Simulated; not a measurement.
SnH4O2: molecular dynamics (part 1 of 3)

- system: SnH4O2
- method: RKS PBE-D4/def2-SVP

It belongs to a series of runs on one base structure; here: dynamics from the highest image of the converged band.

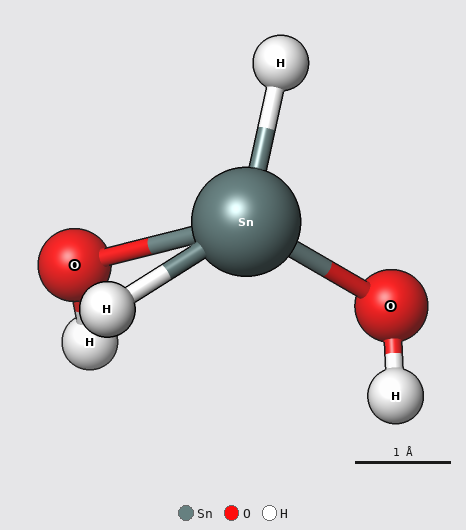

*The starting structure (ball-and-stick view, seen at a tilt). Sticks mark near contacts.*

Bond lengths as drawn: H–O 0.98 Å, H–Sn 1.74 to 1.77 Å and O–Sn 2.02 to 2.19 Å.

## Input
```yaml
crystal:
  periodic: [false, false, false]
  atoms:
    - { symbol: Sn, position_ang: [0.183177, 0.050292, -0.280929] }
    - { symbol: O, position_ang: [0.844372, 0.292757, 1.788062] }
    - { symbol: H, position_ang: [0.606201, -0.516073, 2.291093] }
    - { symbol: H, position_ang: [1.728347, -0.277537, 0.523275] }
    - { symbol: H, position_ang: [-0.742335, 1.475361, -0.658807] }
    - { symbol: O, position_ang: [-1.296172, -1.325815, -0.243942] }
    - { symbol: H, position_ang: [-0.91539, -2.224985, -0.221851] }
basis:
  gaussian: { orbitals: def2-SVP }
hamiltonian:
  xc: pbe
  dispersion: d4
md:
  timestep: 0.5
  n_steps: 200
  ensemble: nve
  temperature: 300.0
  initial_velocities: maxwell_boltzmann
  seed: 9183
```

Launch command:
```bash
dft run input.yaml --threads 1 --pin off --max-ram 2048MiB --backend cpu --events-out ev --progress --plain --runs-dir out
```

## The program's output
```
Engine: dft, aarch64-unknown-linux-gnu
Functional definition: PBE
  parameter kappa = 0.804
  parameter beta = 0.06672455060314922
  exchange = pbe_x(kappa = kappa, mu = beta*pi^2/3)
  correlation = pbe_c(beta = beta)
809 factors; their error is unknown
mean field evaluation 1: about -9967.7387 eV, gradient 8.3e1 eV
mean field evaluation 2: about -9805.6309 eV, gradient 2.3e2 eV
mean field evaluation 4: about -9967.6834 eV, gradient 7.5e1 eV
mean field evaluation 8: about -9981.2363 eV, gradient 6.6e-1 eV
mean field evaluation 16: about -9981.2224 eV, gradient 4.7e-4 eV
mean field -9981.22237185 eV, -366.8031566500 hartree, gradient 6.8e-5 eV, S^2 0.000000; 0 other end points of the search recorded, 0 dependent functions left out
the calculation of the forces begins
reference -9981.22240896 eV, -366.8031580139 hartree; 21, 21 occupied and 53, 53 virtual orbitals, 809 factors
md step     0: t =     0.00 fs  T =   300.0 K  F+E_penalty+E_count = -9981.32400980 eV  E_kin = 0.193890 eV  conserved = -9981.13011980 eV  (27 SCF iters)
these checks for a lower state are left out or cut short: starts, cluster_reference, orbital_swaps, neighbouring_geometries, increment
809 factors; their error is unknown
mean field -9981.21969496 eV, -366.8030582761 hartree, gradient 2.3e-5 eV, S^2 0.000000; 0 other end points of the search recorded, 0 dependent functions left out
the calculation of the forces begins
reference -9981.21973210 eV, -366.8030596408 hartree; 21, 21 occupied and 53, 53 virtual orbitals, 809 factors
md step     1: t =     0.50 fs  T =   296.0 K  F+E_penalty+E_count = -9981.32138329 eV  E_kin = 0.191304 eV  conserved = -9981.13007922 eV  (29 SCF iters)
[... from here on the SCF iterations and repeated set-up lines of each step are left out, up to the last step ...]
md step     2: t =     1.00 fs  T =   284.8 K  F+E_penalty+E_count = -9981.31406315 eV  E_kin = 0.184073 eV  conserved = -9981.12998999 eV  (29 SCF iters)
md step     3: t =     1.50 fs  T =   268.5 K  F+E_penalty+E_count = -9981.30341839 eV  E_kin = 0.173538 eV  conserved = -9981.12988066 eV  (29 SCF iters)
md step     4: t =     2.00 fs  T =   249.7 K  F+E_penalty+E_count = -9981.29114732 eV  E_kin = 0.161366 eV  conserved = -9981.12978114 eV  (29 SCF iters)
md step     5: t =     2.50 fs  T =   230.7 K  F+E_penalty+E_count = -9981.27880749 eV  E_kin = 0.149094 eV  conserved = -9981.12971321 eV  (29 SCF iters)
md step     6: t =     3.00 fs  T =   213.2 K  F+E_penalty+E_count = -9981.26746807 eV  E_kin = 0.137783 eV  conserved = -9981.12968478 eV  (29 SCF iters)
md step     7: t =     3.50 fs  T =   197.9 K  F+E_penalty+E_count = -9981.25757752 eV  E_kin = 0.127888 eV  conserved = -9981.12968950 eV  (29 SCF iters)
md step     8: t =     4.00 fs  T =   184.7 K  F+E_penalty+E_count = -9981.24906529 eV  E_kin = 0.119356 eV  conserved = -9981.12970899 eV  (29 SCF iters)
md step     9: t =     4.50 fs  T =   173.2 K  F+E_penalty+E_count = -9981.24163038 eV  E_kin = 0.111910 eV  conserved = -9981.12972033 eV  (29 SCF iters)
md step    10: t =     5.00 fs  T =   163.1 K  F+E_penalty+E_count = -9981.23509841 eV  E_kin = 0.105392 eV  conserved = -9981.12970617 eV  (29 SCF iters)
md step    11: t =     5.50 fs  T =   154.8 K  F+E_penalty+E_count = -9981.22968672 eV  E_kin = 0.100022 eV  conserved = -9981.12966462 eV  (29 SCF iters)
md step    12: t =     6.00 fs  T =   149.2 K  F+E_penalty+E_count = -9981.22602850 eV  E_kin = 0.096416 eV  conserved = -9981.12961286 eV  (29 SCF iters)
md step    13: t =     6.50 fs  T =   147.5 K  F+E_penalty+E_count = -9981.22490609 eV  E_kin = 0.095326 eV  conserved = -9981.12958004 eV  (29 SCF iters)
md step    14: t =     7.00 fs  T =   150.4 K  F+E_penalty+E_count = -9981.22680466 eV  E_kin = 0.097213 eV  conserved = -9981.12959173 eV  (29 SCF iters)
md step    15: t =     7.50 fs  T =   157.6 K  F+E_penalty+E_count = -9981.23152501 eV  E_kin = 0.101871 eV  conserved = -9981.12965444 eV  (29 SCF iters)
md step    16: t =     8.00 fs  T =   167.6 K  F+E_penalty+E_count = -9981.23808644 eV  E_kin = 0.108335 eV  conserved = -9981.12975145 eV  (29 SCF iters)
md step    17: t =     8.50 fs  T =   178.1 K  F+E_penalty+E_count = -9981.24498459 eV  E_kin = 0.115133 eV  conserved = -9981.12985153 eV  (28 SCF iters)
md step    18: t =     9.00 fs  T =   186.8 K  F+E_penalty+E_count = -9981.25066934 eV  E_kin = 0.120743 eV  conserved = -9981.12992589 eV  (28 SCF iters)
md step    19: t =     9.50 fs  T =   191.9 K  F+E_penalty+E_count = -9981.25399972 eV  E_kin = 0.124041 eV  conserved = -9981.12995881 eV  (29 SCF iters)
md step    20: t =    10.00 fs  T =   192.7 K  F+E_penalty+E_count = -9981.25449348 eV  E_kin = 0.124542 eV  conserved = -9981.12995110 eV  (29 SCF iters)
md step    21: t =    10.50 fs  T =   189.4 K  F+E_penalty+E_count = -9981.25231985 eV  E_kin = 0.122405 eV  conserved = -9981.12991458 eV  (29 SCF iters)
md step    22: t =    11.00 fs  T =   183.0 K  F+E_penalty+E_count = -9981.24811292 eV  E_kin = 0.118248 eV  conserved = -9981.12986492 eV  (29 SCF iters)
md step    23: t =    11.50 fs  T =   174.7 K  F+E_penalty+E_count = -9981.24272886 eV  E_kin = 0.112916 eV  conserved = -9981.12981302 eV  (29 SCF iters)
md step    24: t =    12.00 fs  T =   166.0 K  F+E_penalty+E_count = -9981.23706527 eV  E_kin = 0.107304 eV  conserved = -9981.12976173 eV  (29 SCF iters)
md step    25: t =    12.50 fs  T =   158.3 K  F+E_penalty+E_count = -9981.23200395 eV  E_kin = 0.102297 eV  conserved = -9981.12970652 eV  (29 SCF iters)
md step    26: t =    13.00 fs  T =   152.9 K  F+E_penalty+E_count = -9981.22847958 eV  E_kin = 0.098842 eV  conserved = -9981.12963779 eV  (29 SCF iters)
md step    27: t =    13.50 fs  T =   151.8 K  F+E_penalty+E_count = -9981.22762719 eV  E_kin = 0.098080 eV  conserved = -9981.12954706 eV  (29 SCF iters)
md step    28: t =    14.00 fs  T =   157.0 K  F+E_penalty+E_count = -9981.23091411 eV  E_kin = 0.101481 eV  conserved = -9981.12943326 eV  (29 SCF iters)
md step    29: t =    14.50 fs  T =   171.5 K  F+E_penalty+E_count = -9981.24015153 eV  E_kin = 0.110844 eV  conserved = -9981.12930795 eV  (29 SCF iters)
md step    30: t =    15.00 fs  T =   198.2 K  F+E_penalty+E_count = -9981.25731301 eV  E_kin = 0.128120 eV  conserved = -9981.12919345 eV  (29 SCF iters)
md step    31: t =    15.50 fs  T =   239.9 K  F+E_penalty+E_count = -9981.28419061 eV  E_kin = 0.155079 eV  conserved = -9981.12911178 eV  (29 SCF iters)
md step    32: t =    16.00 fs  T =   298.6 K  F+E_penalty+E_count = -9981.32205079 eV  E_kin = 0.192979 eV  conserved = -9981.12907139 eV  (29 SCF iters)
md step    33: t =    16.50 fs  T =   375.1 K  F+E_penalty+E_count = -9981.37151136 eV  E_kin = 0.242455 eV  conserved = -9981.12905607 eV  (30 SCF iters)
md step    34: t =    17.00 fs  T =   470.0 K  F+E_penalty+E_count = -9981.43279438 eV  E_kin = 0.303764 eV  conserved = -9981.12903060 eV  (29 SCF iters, 3 dispersion substeps)
md step    35: t =    17.50 fs  T =   583.8 K  F+E_penalty+E_count = -9981.50629533 eV  E_kin = 0.377339 eV  conserved = -9981.12895665 eV  (29 SCF iters, 3 dispersion substeps)
md step    36: t =    18.00 fs  T =   718.5 K  F+E_penalty+E_count = -9981.59318917 eV  E_kin = 0.464364 eV  conserved = -9981.12882488 eV  (29 SCF iters, 3 dispersion substeps)
md step    37: t =    18.50 fs  T =   877.2 K  F+E_penalty+E_count = -9981.69562867 eV  E_kin = 0.566935 eV  conserved = -9981.12869365 eV  (29 SCF iters, 3 dispersion substeps)
md step    38: t =    19.00 fs  T =  1063.3 K  F+E_penalty+E_count = -9981.81596940 eV  E_kin = 0.687222 eV  conserved = -9981.12874756 eV  (28 SCF iters, 3 dispersion substeps)
md step    39: t =    19.50 fs  T =  1276.2 K  F+E_penalty+E_count = -9981.95420437 eV  E_kin = 0.824815 eV  conserved = -9981.12938984 eV  (29 SCF iters, 3 dispersion substeps)
md step    40: t =    20.00 fs  T =  1502.5 K  F+E_penalty+E_count = -9982.10240170 eV  E_kin = 0.971071 eV  conserved = -9981.13133078 eV  (28 SCF iters, 3 dispersion substeps)
md step    41: t =    20.50 fs  T =  1701.9 K  F+E_penalty+E_count = -9982.23536987 eV  E_kin = 1.099968 eV  conserved = -9981.13540219 eV  (28 SCF iters, 3 dispersion substeps)
md step    42: t =    21.00 fs  T =  1795.2 K  F+E_penalty+E_count = -9982.30150622 eV  E_kin = 1.160206 eV  conserved = -9981.14130037 eV  (28 SCF iters, 3 dispersion substeps)
md step    43: t =    21.50 fs  T =  1684.9 K  F+E_penalty+E_count = -9982.23350658 eV  E_kin = 1.088920 eV  conserved = -9981.14458649 eV  (27 SCF iters, 3 dispersion substeps)
md step    44: t =    22.00 fs  T =  1363.4 K  F+E_penalty+E_count = -9982.01759887 eV  E_kin = 0.881190 eV  conserved = -9981.13640935 eV  (28 SCF iters, 3 dispersion substeps)
md step    45: t =    22.50 fs  T =  1059.0 K  F+E_penalty+E_count = -9981.80344519 eV  E_kin = 0.684402 eV  conserved = -9981.11904314 eV  (28 SCF iters, 3 dispersion substeps)
md step    46: t =    23.00 fs  T =  1116.0 K  F+E_penalty+E_count = -9981.83870890 eV  E_kin = 0.721286 eV  conserved = -9981.11742302 eV  (27 SCF iters, 3 dispersion substeps)
md step    47: t =    23.50 fs  T =  1559.8 K  F+E_penalty+E_count = -9982.14344260 eV  E_kin = 1.008120 eV  conserved = -9981.13532226 eV  (27 SCF iters, 3 dispersion substeps)
md step    48: t =    24.00 fs  T =  2041.5 K  F+E_penalty+E_count = -9982.46641358 eV  E_kin = 1.319406 eV  conserved = -9981.14700727 eV  (27 SCF iters, 3 dispersion substeps)
md step    49: t =    24.50 fs  T =  2273.1 K  F+E_penalty+E_count = -9982.61464647 eV  E_kin = 1.469128 eV  conserved = -9981.14551834 eV  (28 SCF iters, 3 dispersion substeps)
md step    50: t =    25.00 fs  T =  2226.8 K  F+E_penalty+E_count = -9982.57848226 eV  E_kin = 1.439197 eV  conserved = -9981.13928535 eV  (29 SCF iters, 3 dispersion substeps)
md step    51: t =    25.50 fs  T =  2009.0 K  F+E_penalty+E_count = -9982.43239950 eV  E_kin = 1.298434 eV  conserved = -9981.13396515 eV  (29 SCF iters, 3 dispersion substeps)
md step    52: t =    26.00 fs  T =  1730.9 K  F+E_penalty+E_count = -9982.24938738 eV  E_kin = 1.118659 eV  conserved = -9981.13072875 eV  (29 SCF iters, 3 dispersion substeps)
md step    53: t =    26.50 fs  T =  1466.3 K  F+E_penalty+E_count = -9982.07674775 eV  E_kin = 0.947666 eV  conserved = -9981.12908188 eV  (28 SCF iters, 3 dispersion substeps)
md step    54: t =    27.00 fs  T =  1254.8 K  F+E_penalty+E_count = -9981.93930847 eV  E_kin = 0.810984 eV  conserved = -9981.12832408 eV  (28 SCF iters, 3 dispersion substeps)
md step    55: t =    27.50 fs  T =  1114.2 K  F+E_penalty+E_count = -9981.84802950 eV  E_kin = 0.720103 eV  conserved = -9981.12792649 eV  (29 SCF iters, 3 dispersion substeps)
md step    56: t =    28.00 fs  T =  1053.9 K  F+E_penalty+E_count = -9981.80880697 eV  E_kin = 0.681164 eV  conserved = -9981.12764288 eV  (29 SCF iters, 3 dispersion substeps)
md step    57: t =    28.50 fs  T =  1081.4 K  F+E_penalty+E_count = -9981.82632775 eV  E_kin = 0.698912 eV  conserved = -9981.12741579 eV  (29 SCF iters, 3 dispersion substeps)
md step    58: t =    29.00 fs  T =  1202.1 K  F+E_penalty+E_count = -9981.90422389 eV  E_kin = 0.776908 eV  conserved = -9981.12731617 eV  (28 SCF iters, 3 dispersion substeps)
md step    59: t =    29.50 fs  T =  1418.1 K  F+E_penalty+E_count = -9982.04404974 eV  E_kin = 0.916502 eV  conserved = -9981.12754786 eV  (29 SCF iters, 3 dispersion substeps)
md step    60: t =    30.00 fs  T =  1724.2 K  F+E_penalty+E_count = -9982.24288516 eV  E_kin = 1.114359 eV  conserved = -9981.12852567 eV  (29 SCF iters, 3 dispersion substeps)
md step    61: t =    30.50 fs  T =  2097.6 K  F+E_penalty+E_count = -9982.48664262 eV  E_kin = 1.355672 eV  conserved = -9981.13097048 eV  (29 SCF iters, 3 dispersion substeps)
md step    62: t =    31.00 fs  T =  2480.5 K  F+E_penalty+E_count = -9982.73894388 eV  E_kin = 1.603124 eV  conserved = -9981.13582006 eV  (28 SCF iters, 3 dispersion substeps)
md step    63: t =    31.50 fs  T =  2764.3 K  F+E_penalty+E_count = -9982.93012697 eV  E_kin = 1.786543 eV  conserved = -9981.14358350 eV  (28 SCF iters, 3 dispersion substeps)
md step    64: t =    32.00 fs  T =  2793.0 K  F+E_penalty+E_count = -9982.95663718 eV  E_kin = 1.805142 eV  conserved = -9981.15149533 eV  (28 SCF iters, 3 dispersion substeps)
md step    65: t =    32.50 fs  T =  2452.1 K  F+E_penalty+E_count = -9982.73367274 eV  E_kin = 1.584790 eV  conserved = -9981.14888269 eV  (28 SCF iters, 3 dispersion substeps)
md step    66: t =    33.00 fs  T =  1891.7 K  F+E_penalty+E_count = -9982.34884061 eV  E_kin = 1.222619 eV  conserved = -9981.12622190 eV  (27 SCF iters, 3 dispersion substeps)
md step    67: t =    33.50 fs  T =  1605.9 K  F+E_penalty+E_count = -9982.14716689 eV  E_kin = 1.037901 eV  conserved = -9981.10926637 eV  (26 SCF iters, 3 dispersion substeps)
md step    68: t =    34.00 fs  T =  1902.9 K  F+E_penalty+E_count = -9982.35725308 eV  E_kin = 1.229866 eV  conserved = -9981.12738712 eV  (26 SCF iters, 3 dispersion substeps)
md step    69: t =    34.50 fs  T =  2454.2 K  F+E_penalty+E_count = -9982.73486420 eV  E_kin = 1.586178 eV  conserved = -9981.14868624 eV  (26 SCF iters, 3 dispersion substeps)
md step    70: t =    35.00 fs  T =  2785.7 K  F+E_penalty+E_count = -9982.95067411 eV  E_kin = 1.800387 eV  conserved = -9981.15028704 eV  (27 SCF iters, 3 dispersion substeps)
md step    71: t =    35.50 fs  T =  2769.0 K  F+E_penalty+E_count = -9982.93217626 eV  E_kin = 1.789632 eV  conserved = -9981.14254474 eV  (28 SCF iters, 3 dispersion substeps)
md step    72: t =    36.00 fs  T =  2519.7 K  F+E_penalty+E_count = -9982.76385296 eV  E_kin = 1.628499 eV  conserved = -9981.13535405 eV  (28 SCF iters, 3 dispersion substeps)
md step    73: t =    36.50 fs  T =  2183.7 K  F+E_penalty+E_count = -9982.54230175 eV  E_kin = 1.411332 eV  conserved = -9981.13096995 eV  (27 SCF iters, 3 dispersion substeps)
md step    74: t =    37.00 fs  T =  1860.5 K  F+E_penalty+E_count = -9982.33114231 eV  E_kin = 1.202425 eV  conserved = -9981.12871760 eV  (27 SCF iters, 3 dispersion substeps)
md step    75: t =    37.50 fs  T =  1604.4 K  F+E_penalty+E_count = -9982.16457408 eV  E_kin = 1.036913 eV  conserved = -9981.12766107 eV  (27 SCF iters, 3 dispersion substeps)
md step    76: t =    38.00 fs  T =  1441.8 K  F+E_penalty+E_count = -9982.05902929 eV  E_kin = 0.931866 eV  conserved = -9981.12716375 eV  (26 SCF iters, 3 dispersion substeps)
md step    77: t =    38.50 fs  T =  1385.5 K  F+E_penalty+E_count = -9982.02239277 eV  E_kin = 0.895451 eV  conserved = -9981.12694175 eV  (28 SCF iters, 3 dispersion substeps)
md step    78: t =    39.00 fs  T =  1441.1 K  F+E_penalty+E_count = -9982.05830587 eV  E_kin = 0.931352 eV  conserved = -9981.12695395 eV  (27 SCF iters, 3 dispersion substeps)
md step    79: t =    39.50 fs  T =  1608.1 K  F+E_penalty+E_count = -9982.16662733 eV  E_kin = 1.039306 eV  conserved = -9981.12732125 eV  (27 SCF iters, 3 dispersion substeps)
md step    80: t =    40.00 fs  T =  1877.2 K  F+E_penalty+E_count = -9982.34165647 eV  E_kin = 1.213241 eV  conserved = -9981.12841563 eV  (26 SCF iters, 3 dispersion substeps)
md step    81: t =    40.50 fs  T =  2221.0 K  F+E_penalty+E_count = -9982.56638808 eV  E_kin = 1.435426 eV  conserved = -9981.13096178 eV  (27 SCF iters, 3 dispersion substeps)
md step    82: t =    41.00 fs  T =  2577.8 K  F+E_penalty+E_count = -9982.80205853 eV  E_kin = 1.666041 eV  conserved = -9981.13601757 eV  (29 SCF iters, 3 dispersion substeps)
md step    83: t =    41.50 fs  T =  2832.8 K  F+E_penalty+E_count = -9982.97515691 eV  E_kin = 1.830819 eV  conserved = -9981.14433829 eV  (29 SCF iters, 3 dispersion substeps)
md step    84: t =    42.00 fs  T =  2817.5 K  F+E_penalty+E_count = -9982.97411574 eV  E_kin = 1.820939 eV  conserved = -9981.15317667 eV  (28 SCF iters, 3 dispersion substeps)
md step    85: t =    42.50 fs  T =  2404.4 K  F+E_penalty+E_count = -9982.70458737 eV  E_kin = 1.553949 eV  conserved = -9981.15063794 eV  (28 SCF iters, 3 dispersion substeps)
md step    86: t =    43.00 fs  T =  1759.6 K  F+E_penalty+E_count = -9982.26272278 eV  E_kin = 1.137216 eV  conserved = -9981.12550683 eV  (27 SCF iters, 3 dispersion substeps)
md step    87: t =    43.50 fs  T =  1435.0 K  F+E_penalty+E_count = -9982.03497918 eV  E_kin = 0.927446 eV  conserved = -9981.10753298 eV  (26 SCF iters, 3 dispersion substeps)
md step    88: t =    44.00 fs  T =  1756.5 K  F+E_penalty+E_count = -9982.26417976 eV  E_kin = 1.135215 eV  conserved = -9981.12896525 eV  (26 SCF iters, 3 dispersion substeps)
md step    89: t =    44.50 fs  T =  2333.4 K  F+E_penalty+E_count = -9982.65934373 eV  E_kin = 1.508057 eV  conserved = -9981.15128677 eV  (27 SCF iters, 3 dispersion substeps)
md step    90: t =    45.00 fs  T =  2652.8 K  F+E_penalty+E_count = -9982.86592161 eV  E_kin = 1.714496 eV  conserved = -9981.15142599 eV  (28 SCF iters, 3 dispersion substeps)
```

Run time: the PBE-D4/def2-SVP dynamics run behind this (7 atoms in its input) took 9.2 min of wall time on one thread of Arm Neoverse N1, with a peak memory of 0.14 GiB. The host was shared with other jobs. The program was a development build.
